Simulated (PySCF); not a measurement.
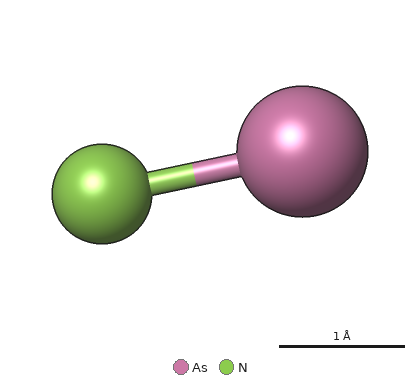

A diatomic species, drawn at its HF/def2-TZVPPD (ROHF) bond length. State: charge −1, doublet. Singly occupied orbitals: π↑. Program: PySCF 2.14.0; As def2-TZVPPD, N def2-TZVPPD; non-relativistic.

Give the equilibrium distance, the harmonic wavenumber and the dissociation energy to ground-configuration atoms with CCSD/def2-TZVPPD (ROHF); HF/def2-TZVPPD (ROHF).

The species is AsN(-).

```
                  level  r_e (Å)  ω_e (cm⁻¹)  D_e (eV)
CCSD/def2-TZVPPD (ROHF)    1.680         965      4.14
  HF/def2-TZVPPD (ROHF)    1.640        1094      0.81
```

The run warned: the curve is not smooth near the minimum.
